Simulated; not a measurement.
# KBF3: from a guess to a relaxed structure, part 2 of 3

Aim: relax a trial structure of KBF3 and see where it ends.

DFT PBE, scalar-relativistic, plane waves, PAW. The steps go on from the part before.

## 3. A loose first relaxation

Input file input.yaml:

```yaml
crystal:
  lattice:
    - [5.71725, 0.0, 0.0]
    - [-2.858625, 4.95128374, 0.0]
    - [0.0, 0.0, 9.60498]
  atoms:
    - { symbol: K, position: [0.0, 0.0, 0.0] }
    - { symbol: K, position: [0.33333333, 0.66666667, 0.25] }
    - { symbol: K, position: [0.0, 0.0, 0.5] }
    - { symbol: K, position: [0.66666667, 0.33333333, 0.75] }
    - { symbol: B, position: [0.66666667, 0.33333333, 0.125] }
    - { symbol: B, position: [0.66666667, 0.33333333, 0.375] }
    - { symbol: B, position: [0.33333333, 0.66666667, 0.625] }
    - { symbol: B, position: [0.33333333, 0.66666667, 0.875] }
    - { symbol: F, position: [0.5, 0.0, 0.0] }
    - { symbol: F, position: [0.0, 0.5, 0.0] }
    - { symbol: F, position: [0.5, 0.5, 0.0] }
    - { symbol: F, position: [0.83333333, 0.66666667, 0.25] }
    - { symbol: F, position: [0.33333333, 0.16666667, 0.25] }
    - { symbol: F, position: [0.83333333, 0.16666667, 0.25] }
    - { symbol: F, position: [0.5, 0.0, 0.5] }
    - { symbol: F, position: [0.0, 0.5, 0.5] }
    - { symbol: F, position: [0.5, 0.5, 0.5] }
    - { symbol: F, position: [0.16666667, 0.33333333, 0.75] }
    - { symbol: F, position: [0.66666667, 0.83333333, 0.75] }
    - { symbol: F, position: [0.16666667, 0.83333333, 0.75] }
basis:
  ecutwfc: 420
kpoints:
  mp_grid: { grid: [6, 6, 2] }
hamiltonian:
  xc: pbe
scf:
  occupations: { method: gaussian, width: 0.1 }
  lower_state_search: "off"
output:
  forces: true
  stress: true
  eigenvalues: true
relax:
  adjacent_minimum: "off"
  f_tol: 0.04
  max_steps: 70
  cell: { stress_tol: 0.4 }
```

Launch:

```
$ dft run input.yaml --threads 1 --pin off --max-ram 2560MiB --backend cpu --events-out ev --progress --plain --runs-dir out
```

The log of the run:

```text
Warning: RAYON_NUM_THREADS=1 ignored (pool sized by the plan → 1); use --threads N
Engine: dft, x86_64-unknown-linux-gnu
Pseudopotentials: kind: paw
Pseudopotential: K, paw, valence charge 9, recommended cutoff 420 eV (normal), K.paw
Pseudopotential: B, paw, valence charge 3, recommended cutoff 420 eV (normal), B.paw
Pseudopotential: F, paw, valence charge 7, recommended cutoff 420 eV (normal), F.paw
Functional definition: PBE
  parameter kappa = 0.804
  parameter beta = 0.06672455060314922
  exchange = pbe_x(kappa = kappa, mu = beta*pi^2/3)
  correlation = pbe_c(beta = beta)
Crystal: 20 atoms, lattice volume = 271.895 Å³
Basis set: ecut = 420 eV, 5325 PW (Γ), exchange–correlation on 80×80×144 points (8 copies of the dense FFT grid, shifted against one another)
Bands: 86, of which v1, the nominal top of the filled ones, is band 66 counted from 1 (65 counted from 0)
Symmetry: 24 space group operations
Space group: P63/mmc (ITA 194), of the structure as read, at distance tolerance 6.5e-5 Å
k-points: 14 of 72
Non-local potential: K, projectors of the file, l = 0: 3, l = 1: 2, l = 2: 2
Non-local potential: B, projectors of the file, l = 0: 2, l = 1: 2, l = 2: 1
Non-local potential: F, projectors of the file, l = 0: 2, l = 1: 2, l = 2: 1
PAW form: soft (Blöchl's): semilocal exchange-correlation on the pseudo side does not see the compensation charge
PAW one-centre angular grid: K, 110 points (default); XC on 64 Gauss nodes
PAW one-centre angular grid: B, 110 points (default); XC on 64 Gauss nodes
PAW one-centre angular grid: F, 110 points (default); XC on 64 Gauss nodes
Initial density: superposition of atomic densities (neutral atoms: chi_scale 0, normalization atom), corrected by the library's trained network
Initial wavefunctions: pseudopotential atomic-orbital guess
Functional: x = pbe(κ = 0.804, μ = 0.2195149727645171), c = pbe(β = 0.06672455060314922)
SCF iter   1: F=—  HF=-16471.076692 eV  |F-HF|=—  |Δ(HF+E_count)|=         —  Δρ=3.95e-3  dr2=5.15e-2  ethr=1.77e-3  ⟨swp⟩=5.1  Hψ=4722  notcnv=0  defer=79
preconditioner: auto → LDOS  [insulator: Δε(μ)=0.164 eV  Ē_g=14.748 eV  σ=0.100 eV  W_gap=0.75  n_scr=66 (ndim 8)  ℏωp=25.1 eV  f_vac=0.035  D(μ)=1.26/eV (n_scr^D=2)  ε∞_Penn≈3.9  β→1.0]
SCF iter   2: F=—  HF=-16471.071136 eV  |F-HF|=—  |Δ(HF+E_count)|=   5.56e-3  Δρ=3.01e-3  dr2=2.87e-2  ethr=3.90e-5  ⟨swp⟩=2.0  Hψ=2206  notcnv=0  defer=150
SCF iter   3: F=—  HF=-16471.064702 eV  |F-HF|=—  |Δ(HF+E_count)|=   6.43e-3  Δρ=5.24e-4  dr2=4.25e-4  ethr=2.17e-5  ⟨swp⟩=2.1  Hψ=1504  notcnv=0  defer=150
SCF iter   4: F=—  HF=-16471.064659 eV  |F-HF|=—  |Δ(HF+E_count)|=   4.32e-5  Δρ=1.21e-4  dr2=2.38e-5  ethr=3.22e-7  ⟨swp⟩=2.0  Hψ=1883  notcnv=0  defer=150
SCF iter   5: F=—  HF=-16471.064764 eV  |F-HF|=—  |Δ(HF+E_count)|=   1.05e-4  Δρ=2.23e-5  dr2=9.02e-7  ethr=1.80e-8  ⟨swp⟩=2.0  Hψ=1894  notcnv=0  defer=150
SCF iter   6: F=-16471.064764 eV  HF=-16471.064764 eV  |F-HF|=3.31e-8  |Δ(HF+E_count)|=   4.68e-7  Δρ=6.37e-6  dr2=4.98e-8  ethr=7.58e-11  ⟨swp⟩=12.9  Hψ=6311  notcnv=0
SCF 1 converged in 6 iterations: F = -16471.064764 eV  dr2 = 4.98e-8
relax step   1: F+E_penalty+E_count = -16471.06476442 eV  Δ(F+E_penalty+E_count) = +0.000e0 eV  max|allowed force component| = 1.889e0 eV/Å  Δτ_max = 0.0000 Å  P = -7.776 GPa  Ω = 271.895 Å³  (6 SCF iters, dr2 threshold 1.00e-7 eV, accepted)
[... from here on, the SCF cycles and remarks between the steps are left out ...]
relax step   2: F+E_penalty+E_count = -16473.48732794 eV  Δ(F+E_penalty+E_count) = -2.423e0 eV  max|allowed force component| = 1.060e0 eV/Å  Δτ_max = 0.1985 Å  P = -3.217 GPa  Ω = 261.492 Å³  energy of the carried Pulay correction = +3.473e-2 eV  (7 SCF iters, dr2 threshold 2.00e-6 eV, accepted)
relax step   3: F+E_penalty+E_count = -16473.76183785 eV  Δ(F+E_penalty+E_count) = -2.745e-1 eV  max|allowed force component| = 1.288e0 eV/Å  Δτ_max = 0.1950 Å  P = +2.113 GPa  Ω = 258.353 Å³  energy of the carried Pulay correction = +4.548e-2 eV  (8 SCF iters, dr2 threshold 2.00e-6 eV, accepted)
relax step   4: F+E_penalty+E_count = -16474.12238742 eV  Δ(F+E_penalty+E_count) = -3.605e-1 eV  max|allowed force component| = 3.763e-1 eV/Å  Δτ_max = 0.0761 Å  P = +0.466 GPa  Ω = 256.752 Å³  energy of the carried Pulay correction = +5.101e-2 eV  (7 SCF iters, dr2 threshold 2.00e-6 eV, accepted)
relax step   5: F+E_penalty+E_count = -16474.20022511 eV  Δ(F+E_penalty+E_count) = -7.784e-2 eV  max|allowed force component| = 2.259e-1 eV/Å  Δτ_max = 0.0492 Å  P = -0.295 GPa  Ω = 264.189 Å³  energy of the carried Pulay correction = +2.560e-2 eV  (7 SCF iters, dr2 threshold 2.00e-6 eV, accepted)
relax step   6: F+E_penalty+E_count = -16474.21168030 eV  Δ(F+E_penalty+E_count) = -1.146e-2 eV  max|allowed force component| = 1.351e-1 eV/Å  Δτ_max = 0.0307 Å  P = +0.579 GPa  Ω = 265.213 Å³  energy of the carried Pulay correction = +2.215e-2 eV  (7 SCF iters, dr2 threshold 2.00e-6 eV, accepted)
relax step   7: F+E_penalty+E_count = -16474.21518490 eV  Δ(F+E_penalty+E_count) = -3.505e-3 eV  max|allowed force component| = 4.190e-3 eV/Å  Δτ_max = 0.0093 Å  P = +0.038 GPa  Ω = 265.980 Å³  energy of the carried Pulay correction = +1.958e-2 eV  (6 SCF iters, dr2 threshold 1.14e-6 eV, accepted)
relax step   8: F+E_penalty+E_count = -16474.23886508 eV  Δ(F+E_penalty+E_count) = -2.368e-2 eV  max|allowed force component| = 5.826e-3 eV/Å  Δτ_max = 0.0000 Å  P = +0.174 GPa  Ω = 265.980 Å³  stress off target by 3.67e-1 GPa  SCF on the basis re-selected at this cell (its energy is not comparable with the rows above)  (5 SCF iters)
basis re-selected at this cell: Δ(F+E_penalty+E_count) = -2.368e-2 eV, ΔP = +0.136 GPa vs the last step (what re-selecting the basis moved, of the pressure what is left beyond the Pulay correction that the steps carried, after the strain that the cell walked since its last selection, with what the two solves' SCF thresholds leave and, on support functions, any second-order correction that the steps lacked; it is no measure of the basis error at this ecutwfc). The dense FFT grid was sized anew with the basis: this SCF ran on 40×40×60 points, the steps before it on 40×40×72, so part of this shift can come from that change (see relax.cell in the input reference). This SCF's stress stands 3.67e-1 GPa from its target on what of the cell is left free (relax.cell.stress_tol is 4.00e-1 GPa) and its largest allowed force component is 5.83e-3 eV/Å (relax.f_tol is 4.00e-2 eV/Å): within both
SCF converged after 5 iterations
Free energy (F): -16474.238865 eV
Harris-Foulkes:  -16474.238865 eV  (|F-HF|=6.42e-9)
Internal energy: -16474.238072 eV  (E = F + TS)
E sigma→0 (E₀):  -16474.238468 eV
Entropy (-TS):   -0.000793 eV (-0.040 meV/atom)
Fermi energy:    7.107760 eV
--- Per-component energies (eV) ---
  E_band       = -872.490489
  E_kinetic    = 3644.933039
  E_local      = -9635.941805  (includes V_loc(G=0)·N_el)
  E_nonlocal   = 982.963114
  E_hartree    = 3537.549586
  E_xc         = -1618.737011
  E_vxc        = -2029.251368  (∫ρ·V_xc dr)
  E_paw        = -5840.226391  (= ΣΔE_a)
  E_vpaw       = -910.316487  (= ΣTr[D̂ρ^β])
  E_aug_tail   = 0.024426  (compensation charges beyond the density's cutoff)
  E_ewald      = -7544.803028
  E_smearing   = -0.000793  (= −TS)
  E_closure    = 0.000000  (closes the sum)
  Σ components = -16474.238865   (vs F -16474.238865, Δ=0.00e0)
--- Forces (eV/Å), atoms counted from 1 ---
  atom   1  K      0.00000000    -0.00000000     0.00000000
  atom   2  K     -0.00000000     0.00000000     0.00000000
  atom   3  K      0.00000000    -0.00000000     0.00000000
  atom   4  K      0.00000000     0.00000000     0.00000000
  atom   5  B     -0.00000000     0.00000000    -0.00582556
  atom   6  B      0.00000000     0.00000000     0.00582556
  atom   7  B      0.00000000     0.00000000    -0.00582556
  atom   8  B      0.00000000     0.00000000     0.00582556
  atom   9  F      0.00000000    -0.00000000     0.00000000
  atom  10  F     -0.00000000    -0.00000000    -0.00000000
  atom  11  F     -0.00000000     0.00000000     0.00000000
  atom  12  F     -0.00000000    -0.00001433     0.00000000
  atom  13  F      0.00001241     0.00000716     0.00000000
  atom  14  F     -0.00001241     0.00000716     0.00000000
  atom  15  F      0.00000000    -0.00000000     0.00000000
  atom  16  F     -0.00000000    -0.00000000     0.00000000
  atom  17  F     -0.00000000     0.00000000     0.00000000
  atom  18  F      0.00000000     0.00001433     0.00000000
  atom  19  F     -0.00001241    -0.00000716     0.00000000
  atom  20  F      0.00001241    -0.00000716     0.00000000
  max |Σ_I F_I| component: 9.48e-17 eV/Å
--- Stress (GPa, compression-positive) ---
        0.367118       0.000000       0.000000
       -0.000000       0.367118       0.000000
        0.000000       0.000000      -0.213712
  P = ⅓ Tr σ = 0.1735 GPa (1.735 kbar)
--- Band table (eV; the first three rows and the last of 14) ---
  k-point 0: bands = ["-24.8024", "-24.7968", "-24.1488", "-24.1436", "-21.1050", "-21.0818", "-19.7356", "-19.7356", "-19.7218", "-19.7218", "-18.0079", "-17.9138", "-17.6722", "-17.6722", "-17.6532", "-17.6532", "-8.4380", "-8.3715", "-8.2803", "-8.2803", "-8.2778", "-8.2778", "-7.7571", "-7.7571", "-7.7196", "-7.7196", "-7.6514", "-7.5066", "-5.0181", "-4.9660", "-4.8136", "-3.7526", "-2.5756", "-2.5756", "-2.3809", "-2.3809", "-2.3002", "-2.0527", "-2.0527", "-2.0164", "-2.0164", "-0.9865", "-0.2916", "-0.2916", "-0.2216", "-0.2216", "0.0210", "0.0210", "0.1187", "0.1991", "0.4743", "0.5378", "0.5378", "0.7216", "0.7216", "1.0739", "1.0739", "1.1530", "1.4631", "1.4664", "1.4664", "1.4825", "1.4825", "1.5630", "4.5258", "5.7542", "8.5745", "8.8864", "9.2045", "9.3007", "9.3007", "10.1897", "10.1897", "10.6172", "10.7568", "11.3361", "11.3361", "11.4997", "11.4997", "11.5917", "12.3322", "12.3322", "12.3747", "12.3747", "12.6088", "12.6328"]
[... 3 lines left out ...]
--- Relaxed structure (7 steps of the walk, 7 accepted, 1 SCFs on fresh bases) ---
  F+E_penalty+E_count = -16474.23886508 eV   max|allowed force component| = 5.826e-3 eV/Å   (the final SCF, on the basis selected at the relaxed cell)
  cell:  # Å, volume = 265.9804 Å³
    - [5.885669421208465, 0.0, 0.0]
    - [-2.9428347106042323, 5.097139237043784, 0.0]
    - [0.0, 0.0, 8.865991949370319]
  atoms:
    - { symbol: K, position: [-3.4159936653394837e-19, -6.831987330678967e-19, 1.8060667236962565e-19] }
    - { symbol: K, position: [0.33333333333333337, 0.6666666666666667, 0.25] }
    - { symbol: K, position: [-3.415993665339482e-19, -6.831987330678961e-19, 0.5] }
    - { symbol: K, position: [0.6666666666666667, 0.33333333333333337, 0.7500000000000001] }
    - { symbol: B, position: [0.6666666666666667, 0.33333333333333337, 0.11840576223318655] }
    - { symbol: B, position: [0.6666666666666667, 0.33333333333333337, 0.38159423776681356] }
    - { symbol: B, position: [0.33333333333333337, 0.6666666666666667, 0.6184057622331866] }
    - { symbol: B, position: [0.33333333333333337, 0.6666666666666667, 0.8815942377668133] }
    - { symbol: F, position: [0.5, -6.831987330678967e-19, 1.806066723696264e-19] }
    - { symbol: F, position: [5.551115123125783e-17, 0.5000000000000001, 1.806066723696253e-19] }
    - { symbol: F, position: [0.5, 0.5000000000000001, 1.806066723696261e-19] }
    - { symbol: F, position: [0.7941371324295077, 0.5882742648590154, 0.25] }
    - { symbol: F, position: [0.41172573514098476, 0.20586286757049238, 0.25] }
    - { symbol: F, position: [0.7941371324295078, 0.20586286757049238, 0.25] }
    - { symbol: F, position: [0.5, -6.831987330678971e-19, 0.5] }
    - { symbol: F, position: [5.551115123125783e-17, 0.5000000000000001, 0.5] }
    - { symbol: F, position: [0.5, 0.5000000000000001, 0.5] }
    - { symbol: F, position: [0.20586286757049238, 0.41172573514098476, 0.7500000000000001] }
    - { symbol: F, position: [0.5882742648590155, 0.794137132429508, 0.7500000000000001] }
    - { symbol: F, position: [0.20586286757049252, 0.794137132429508, 0.7500000000000001] }
```

Run time: 3.2 min. Hardware: 1 thread of Intel Xeon at 2.70GHz, shared host; peak memory 0.66 GiB.

Relaxation path:

| step | E - E(step 1) (eV/cell) | largest force component (eV/Å) | pressure (GPa) | volume (Å³) |
| --- | --- | --- | --- | --- |
| 1 | 0.0000 | 1.8892 | -7.78 | 271.90 |
| 2 | -2.4226 | 1.0599 | -3.22 | 261.49 |
| 3 | -2.6971 | 1.2883 | 2.11 | 258.35 |
| 4 | -3.0576 | 0.3763 | 0.47 | 256.75 |
| 5 | -3.1355 | 0.2259 | -0.30 | 264.19 |
| 6 | -3.1469 | 0.1351 | 0.58 | 265.21 |
| 7 | -3.1504 | 0.0042 | 0.04 | 265.98 |
| 8 | -3.1741 | 0.0058 | 0.17 | 265.98 |

Step 1 is the start. Step 8 repeats the geometry before it on a plane-wave basis chosen anew for that cell, so its energy need not be comparable with the rows above.

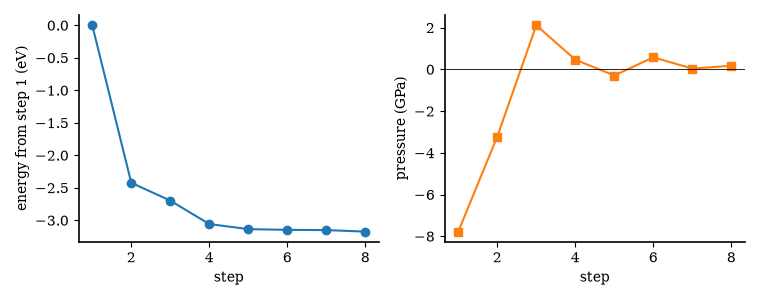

Energy and pressure along the relaxation.

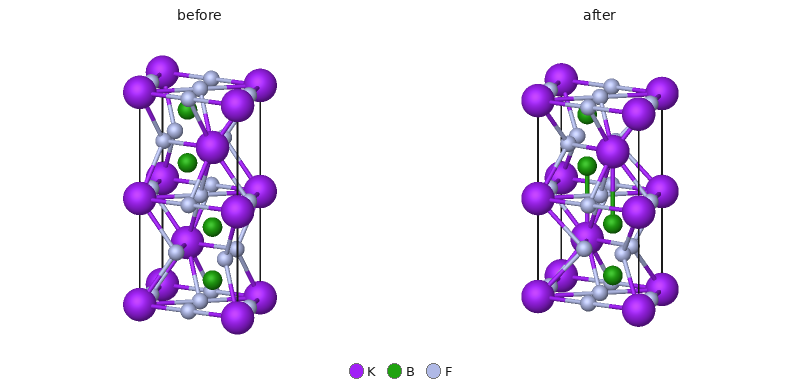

Before and after, at one scale.

|  | before | after | change |
| --- | --- | --- | --- |
| a (Å) | 5.717 | 5.886 | +2.9 % |
| b (Å) | 5.717 | 5.886 | +2.9 % |
| c (Å) | 9.605 | 8.866 | -7.7 % |
| volume (Å³/atom) | 13.59 | 13.30 | -2.2 % |
| shortest distance (Å) | 2.041 | 1.746 | -14.4 % |
| space group (0.01 Å) | P6_3/mmc | P6_3/mmc | same |

The run keeps the 24 symmetry operations of the start, so it could not have lowered the symmetry.

(Part 2 of 3 ends here.)
